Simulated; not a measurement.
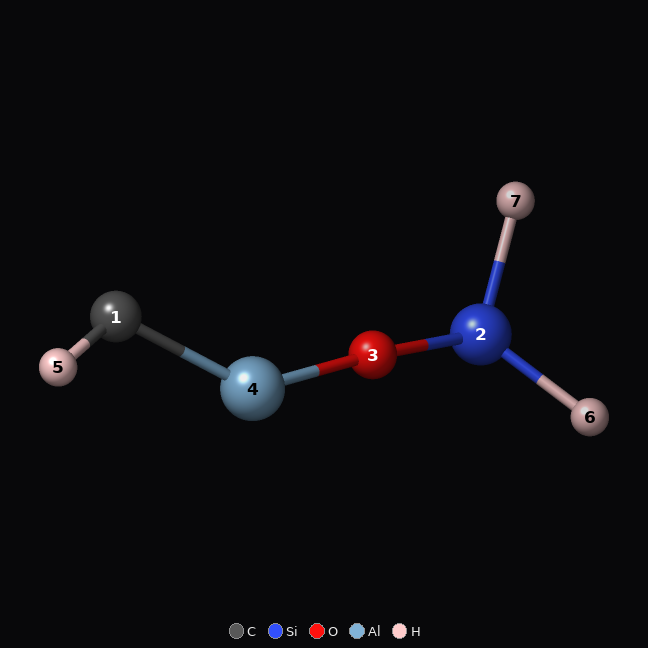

The computed structure is the end point of a PBE-D4/def2-SVP optimisation. No frequency run is at hand to confirm it as a minimum.

Estimate the angles Al4–C1–H5, O3–Si2–H6, O3–Si2–H7, H6–Si2–H7, Si2–O3–Al4, C1–Al4–O3.

```json
{"angle": "Al4–C1–H5", "degrees": "121.1"}
{"angle": "O3–Si2–H6", "degrees": "111.6"}
{"angle": "O3–Si2–H7", "degrees": "111.6"}
{"angle": "H6–Si2–H7", "degrees": "113.0"}
{"angle": "Si2–O3–Al4", "degrees": "173.7"}
{"angle": "C1–Al4–O3", "degrees": "140.8"}
```

The calculation behind this (7 atoms in its input) needed 29 s of wall time on 2 threads of Arm Neoverse V2. The host was shared with other jobs. The program was a development build.
